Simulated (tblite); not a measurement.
**C₃H₅O (charge −1): geometry relaxation**

The run: geometry relaxation of C₃H₅O, charge −1. Method and program: GFN2-xTB geometry optimisation, gas phase (tblite 0.8.0).

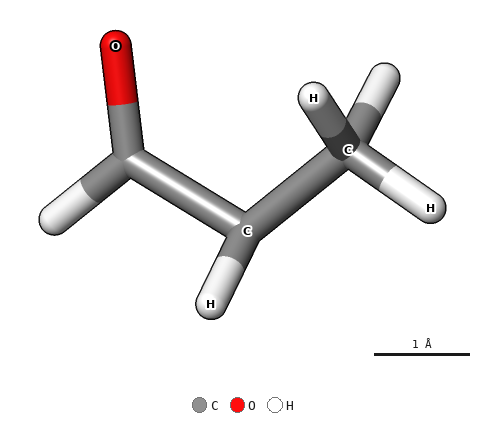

**Figure 1.** The structure as given in the input (stick view, seen at a tilt). Bond lengths as drawn: C–C 1.49 to 1.53 Å, C–H 1.08 to 1.12 Å and C–O 1.21 Å.

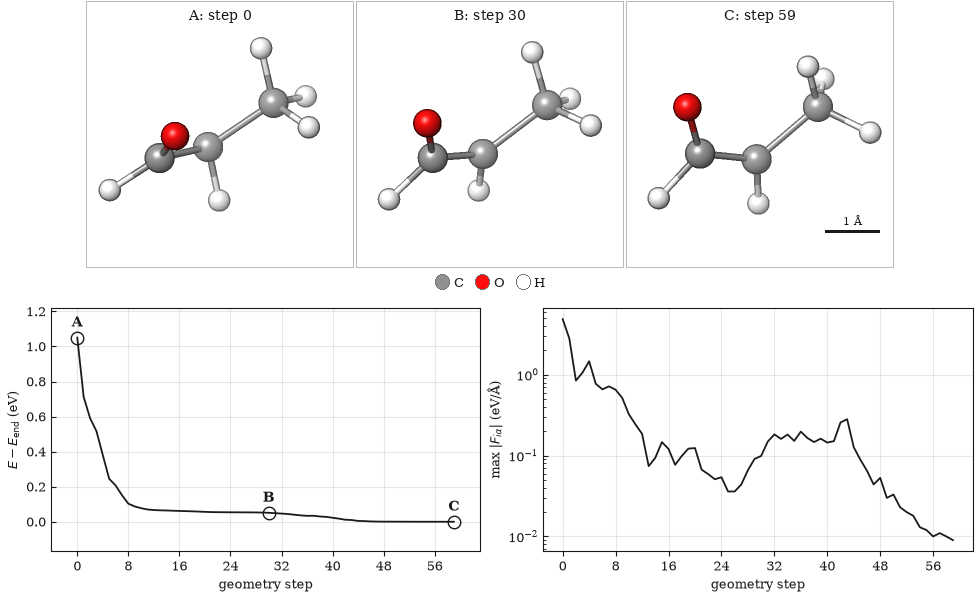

**Figure 2.** Frames of the relaxation (ball-and-stick view, seen at a tilt) above the curves, on which the letters mark them (steps are counted from 0).

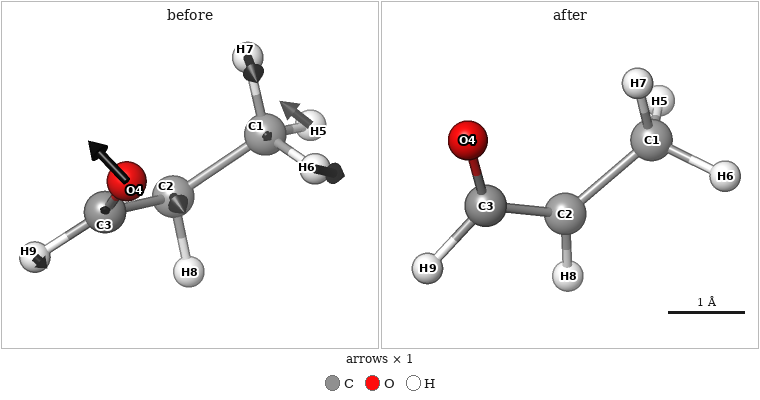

**Figure 3.** Before (left) and after (right) the relaxation, at one scale (ball-and-stick view, seen at a tilt). The black arrows give the displacements, at true length. Over 59 geometry steps the energy falls by 1.051 eV. The largest force component goes from 4.9 to 0.009 eV/Å. The atom that moves furthest after the best rigid fit is O4 (0.79 Å). By element the largest moves are O 0.79 Å, H 0.65 Å, C 0.42 Å. Among the contacts that change: C2–C3 1.529 → 1.358 Å, C3–O4 1.212 → 1.263 Å, C3–H9 1.116 → 1.137 Å, C1–C2 1.488 → 1.499 Å. Among the angles that change: C3–C2–H8 105.6° → 119.8°, C1–C2–C3 114.9° → 122.9°, C2–C3–O4 122.9° → 130.0°. (Atoms are counted from 1 in the order of the input.)

These pictures come from the run below.

### The input
```
{"job": {"kind": "relax", "xc": "GFN2-xTB", "basis": "xTB"}, "charge": -1, "multiplicity": 1}
C     -1.035300     0.538500    -0.045800
C     -0.019600    -0.539700    -0.183000
C      1.402600    -0.138700     0.210700
O      1.702400     0.989600     0.537000
H     -2.045700     0.173600    -0.332400
H     -0.805500     1.405200    -0.681300
H     -1.121700     0.918500     0.982300
H      0.059000    -0.948200    -1.181600
H      2.163600    -0.950900     0.132600
```

The first line tells a small driver script what to run in tblite; the rest is the geometry in Å.

Run as:
```bash
OMP_NUM_THREADS=1 python <driver script> task.json out
```

### The program's output
```
step      E/eV     max force
  0    -357.84396    5.802
  1    -358.18279    3.009
  2    -358.30351    1.050
  3    -358.37764    1.407
  4    -358.51488    1.931
  5    -358.64973    1.107
  6    -358.68740    0.875
  7    -358.74327    0.811
  8    -358.79166    0.710
  9    -358.80749    0.529
 10    -358.81748    0.326
 11    -358.82482    0.256
 12    -358.82803    0.194
 13    -358.82962    0.103
 14    -358.83052    0.126
 15    -358.83185    0.178
 16    -358.83310    0.143
 17    -358.83422    0.089
 18    -358.83533    0.113
 19    -358.83676    0.141
 20    -358.83836    0.142
 21    -358.83957    0.082
 22    -358.84016    0.070
 23    -358.84048    0.058
 24    -358.84074    0.060
 25    -358.84096    0.042
 26    -358.84114    0.041
 27    -358.84135    0.061
 28    -358.84170    0.102
 29    -358.84238    0.137
 30    -358.84367    0.151
 31    -358.84577    0.182
 32    -358.84805    0.194
 33    -358.85072    0.164
 34    -358.85455    0.229
 35    -358.85842    0.204
 36    -358.86098    0.212
 37    -358.86049    0.231
 38    -358.86470    0.153
 39    -358.86698    0.185
 40    -358.87200    0.201
 41    -358.87721    0.156
 42    -358.88334    0.282
 43    -358.88493    0.363
 44    -358.88995    0.144
 45    -358.89106    0.110
 46    -358.89300    0.074
 47    -358.89376    0.064
 48    -358.89411    0.071
 49    -358.89422    0.035
 50    -358.89430    0.036
 51    -358.89443    0.027
 52    -358.89459    0.024
 53    -358.89463    0.021
 54    -358.89467    0.015
 55    -358.89469    0.015
 56    -358.89472    0.015
 57    -358.89474    0.013
 58    -358.89476    0.012
 59    -358.89477    0.010
```

### Trajectory as extended XYZ (Å, eV, eV/Å), 11 of the 60 frames kept, from step=0 to step=59
```
9
Properties=species:S:1:pos:R:3:forces:R:3 step=0 energy=-357.84396
C    -1.0353    0.5385   -0.0458   -0.6260   0.3680  -0.0970
C    -0.0196   -0.5397   -0.1830    4.1340   0.2650   1.1800
C     1.4026   -0.1387    0.2107   -4.8720  -2.1460  -2.3070
O     1.7024    0.9896    0.5370    1.2910   2.1700   1.5800
H    -2.0457    0.1736   -0.3324    0.3170   0.0960   0.0250
H    -0.8055    1.4052   -0.6813   -0.1580   0.3130  -0.0850
H    -1.1217    0.9185    0.9823    0.1890  -0.1670  -0.1410
H     0.0590   -0.9482   -1.1816   -0.4050  -0.7430  -0.1190
H     2.1636   -0.9509    0.1326    0.1300  -0.1580  -0.0350
9
Properties=species:S:1:pos:R:3:forces:R:3 step=6 energy=-358.68740
C    -1.0153    0.5565   -0.0752   -0.2670   0.2580  -0.1970
C     0.1007   -0.4144   -0.2886    0.3070   0.2460   0.0190
C     1.3547   -0.0518    0.1180   -0.3750  -0.6600   0.4360
O     1.7432    0.9635    0.7547   -0.0480   0.1220   0.0480
H    -1.9893    0.1477   -0.3420   -0.1620  -0.1480  -0.1010
H    -0.8468    1.4457   -0.6843   -0.2060   0.3960  -0.0920
H    -1.0763    0.8883    0.9649    0.1670  -0.0520  -0.0060
H    -0.0390   -1.1704   -1.0623    0.0380  -0.1040   0.3540
H     2.0677   -0.9172    0.0536    0.5460  -0.0590  -0.4600
9
Properties=species:S:1:pos:R:3:forces:R:3 step=12 energy=-358.82803
C    -1.0211    0.5890   -0.1168   -0.1320   0.0990   0.0160
C     0.1258   -0.3443   -0.3518    0.0040  -0.1860  -0.0550
C     1.3504   -0.0865    0.1664    0.1330  -0.0350  -0.0280
O     1.7374    0.9106    0.8365    0.0640   0.0060   0.0810
H    -1.9821    0.1291   -0.3658   -0.0200  -0.0060  -0.0300
H    -0.9286    1.5214   -0.6931   -0.0580  -0.0300  -0.0360
H    -1.0411    0.8772    0.9364   -0.0560   0.0870   0.0560
H    -0.0605   -1.2538   -0.9192    0.0320   0.0750   0.0240
H     2.1197   -0.8948   -0.0539    0.0320  -0.0110  -0.0270
9
Properties=species:S:1:pos:R:3:forces:R:3 step=18 energy=-358.83533
C    -1.0315    0.5913   -0.1103   -0.0060   0.0170  -0.0370
C     0.1269   -0.3467   -0.3309   -0.0100  -0.0410  -0.0280
C     1.3655   -0.0920    0.1646   -0.0030   0.0050   0.0620
O     1.7622    0.8902    0.8523    0.0430  -0.0130   0.0180
H    -1.9899    0.1259   -0.3702    0.0590  -0.0450   0.0650
H    -0.9511    1.5118   -0.7095    0.0270  -0.0320  -0.0070
H    -1.0682    0.9082    0.9377   -0.0150  -0.0200  -0.0660
H    -0.0520   -1.2422   -0.9243    0.0030   0.0990   0.0420
H     2.1379   -0.8986   -0.0707   -0.0980   0.0290  -0.0490
9
Properties=species:S:1:pos:R:3:forces:R:3 step=24 energy=-358.84074
C    -1.0383    0.5941   -0.1125    0.0230  -0.0160   0.0090
C     0.1295   -0.3354   -0.3124   -0.0190   0.0540   0.0170
C     1.3730   -0.0920    0.1764   -0.0330   0.0180  -0.0040
O     1.7981    0.8655    0.8814   -0.0130  -0.0160   0.0020
H    -1.9847    0.1000   -0.3580    0.0090  -0.0020   0.0060
H    -0.9644    1.4980   -0.7361   -0.0320  -0.0160  -0.0080
H    -1.0916    0.9336    0.9255    0.0360   0.0120  -0.0060
H    -0.0460   -1.2171   -0.9205    0.0130  -0.0090  -0.0310
H     2.1241   -0.8987   -0.1050    0.0160  -0.0260   0.0150
9
Properties=species:S:1:pos:R:3:forces:R:3 step=30 energy=-358.84367
C    -1.0392    0.5958   -0.1115   -0.0440   0.0350  -0.0430
C     0.1298   -0.3212   -0.3132    0.0830  -0.0940  -0.0840
C     1.3698   -0.0939    0.1875    0.0970  -0.0550  -0.0100
O     1.8048    0.8458    0.9086   -0.0250  -0.0170   0.0250
H    -1.9775    0.0768   -0.3261   -0.0900  -0.0260   0.0990
H    -1.0108    1.4782   -0.7675    0.0320   0.0580  -0.0440
H    -1.0607    0.9678    0.9147   -0.0190   0.0010   0.0090
H    -0.0280   -1.1872   -0.9520   -0.0270   0.0290   0.0080
H     2.1116   -0.9142   -0.1018   -0.0070   0.0680   0.0400
9
Properties=species:S:1:pos:R:3:forces:R:3 step=35 energy=-358.85842
C    -1.0383    0.6045   -0.1338    0.0600  -0.0750   0.0700
C     0.1562   -0.2830   -0.3785   -0.1520   0.1280   0.0470
C     1.3660   -0.1185    0.2188   -0.1020   0.1470   0.0090
O     1.7824    0.7822    1.0024   -0.1150  -0.0860   0.0070
H    -1.9754    0.0269   -0.1562    0.0860   0.0520   0.0120
H    -1.1551    1.4314   -0.8568    0.0790  -0.1130  -0.0320
H    -0.9399    1.0582    0.8535    0.0070   0.0390  -0.0200
H     0.0070   -1.1160   -1.0596    0.0070  -0.0230  -0.0130
H     2.0969   -0.9377   -0.0512    0.1310  -0.0680  -0.0800
9
Properties=species:S:1:pos:R:3:forces:R:3 step=41 energy=-358.87721
C    -1.0316    0.6104   -0.1345   -0.1110   0.0140  -0.0070
C     0.1671   -0.2476   -0.4108    0.0120   0.0220   0.1180
C     1.3513   -0.1330    0.2468    0.0080  -0.0900  -0.0980
O     1.7433    0.6996    1.1109   -0.1060  -0.0470   0.0000
H    -1.9423   -0.0006   -0.0109    0.0690   0.0670   0.0770
H    -1.2608    1.3313   -0.9417    0.0990  -0.0260   0.0720
H    -0.8578    1.1719    0.7871   -0.0190  -0.0330  -0.1510
H     0.0382   -1.0411   -1.1426    0.0080  -0.0010  -0.0040
H     2.0924   -0.9430   -0.0657    0.0410   0.0950  -0.0060
9
Properties=species:S:1:pos:R:3:forces:R:3 step=47 energy=-358.89376
C    -1.0262    0.6113   -0.1397    0.0000   0.0170  -0.0040
C     0.1717   -0.2410   -0.4337   -0.0070  -0.0110   0.0210
C     1.3336   -0.1619    0.2648   -0.0290   0.0370   0.0440
O     1.6546    0.5985    1.2219   -0.0130  -0.0070  -0.0270
H    -1.9002    0.0137    0.1644   -0.0230   0.0170  -0.0110
H    -1.3408    1.2213   -1.0033    0.0150  -0.0330   0.0320
H    -0.7756    1.2839    0.6785    0.0220   0.0050   0.0040
H     0.0623   -0.9752   -1.2273    0.0350  -0.0190  -0.0260
H     2.1205   -0.9026   -0.0869    0.0010  -0.0070  -0.0310
9
Properties=species:S:1:pos:R:3:forces:R:3 step=53 energy=-358.89463
C    -1.0263    0.6090   -0.1377    0.0010  -0.0030  -0.0030
C     0.1670   -0.2504   -0.4295   -0.0020   0.0030   0.0010
C     1.3295   -0.1612    0.2656    0.0080   0.0100   0.0150
O     1.6468    0.6021    1.2212    0.0000  -0.0180  -0.0100
H    -1.9071    0.0223    0.1683   -0.0070   0.0020   0.0020
H    -1.3362    1.2177   -1.0015    0.0030   0.0010  -0.0150
H    -0.7661    1.2828    0.6766    0.0070  -0.0050   0.0090
H     0.0726   -0.9750   -1.2344   -0.0120  -0.0070  -0.0020
H     2.1195   -0.8993   -0.0901    0.0000   0.0180   0.0020
9
Properties=species:S:1:pos:R:3:forces:R:3 step=59 energy=-358.89477
C    -1.0265    0.6087   -0.1375   -0.0030  -0.0090   0.0010
C     0.1654   -0.2532   -0.4272    0.0040  -0.0030   0.0050
C     1.3297   -0.1598    0.2647    0.0030  -0.0040  -0.0020
O     1.6479    0.6033    1.2196   -0.0030   0.0080   0.0050
H    -1.9117    0.0254    0.1625    0.0000  -0.0040   0.0010
H    -1.3295    1.2204   -1.0018    0.0020   0.0090  -0.0020
H    -0.7668    1.2776    0.6812    0.0030   0.0030  -0.0040
H     0.0696   -0.9809   -1.2294   -0.0070   0.0040  -0.0010
H     2.1216   -0.8936   -0.0935    0.0010  -0.0020  -0.0020
```

### Results in brief

| quantity | value |
| --- | --- |
| outcome | converged |
| total energy | −358.8948 eV |
| hardware | 1 CPU thread, shared host |
| peak memory | 0.43 GiB |

Timing: the GFN2-xTB geometry optimisation behind this (9 atoms in its input) took 0.11 s of wall time on one thread of Intel Xeon 6975P-C. The machine was shared with other jobs.
